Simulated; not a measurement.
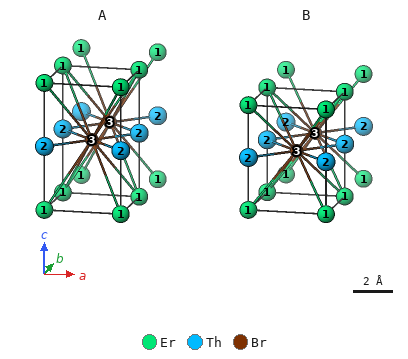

Two geometries of a crystal of ErThBr (a generated structure, set up in P4/mmm) (coarse preliminary run), drawn at one scale. One is the start of a relaxation, the other its converged end. Style: ball-and-stick. Shown: the cell of the calculation, repeated 1 × 2 × 1 with one cell outlined, slightly off an axis.

All numbers below come from DFT PBE, scalar-relativistic, plane waves, PAW; 4f electrons in the core of a trivalent norm-conserving potential. (plane-wave cutoff 770 eV; k-point mesh 4 × 4 × 4; occupations gaussian; smearing width 0.1 eV; no spin polarisation; cell and atoms relaxed; force threshold 0.04 eV/Å; at most 70 steps)

Question: Which one is relaxed?

Answer: Structure A is the relaxed one. No atom moves by more than 0.005 Å relative to the cell. The drawn cell changes as follows: a = b 4.131 → 4.066 Å (−1.6 %), c 5.570 → 6.751 Å (+21.2 %); the volume changes by +17.5 %. Near-neighbour distances that change, for instance: Er1–Th2 2.785 → 3.376 Å, Er1–Br3 4.036 → 4.434 Å, Th2–Br3 2.921 → 2.875 Å. The space group stays P4/mmm (No. 123). The energy falls by 344 meV per atom in 6 accepted moves (8 points after the start). All forces vanish by symmetry, so only the cell relaxes. Pressure: 7.63 GPa at the start and 0.02 GPa at the end. The SCF was repeated twice at an unchanged geometry on a basis and grid sized afresh for the cell, which shifted the energy by 4.2 meV per atom at most. Cost: 41 s on 1 thread of Arm Neoverse V2, on a shared host, peak memory 0.47 GiB.

Limits of the set-up: the k-point mesh may be coarse for a cell with partly filled bands; without a dispersion correction the spacing of layers or molecules that only dispersion holds together is unreliable.
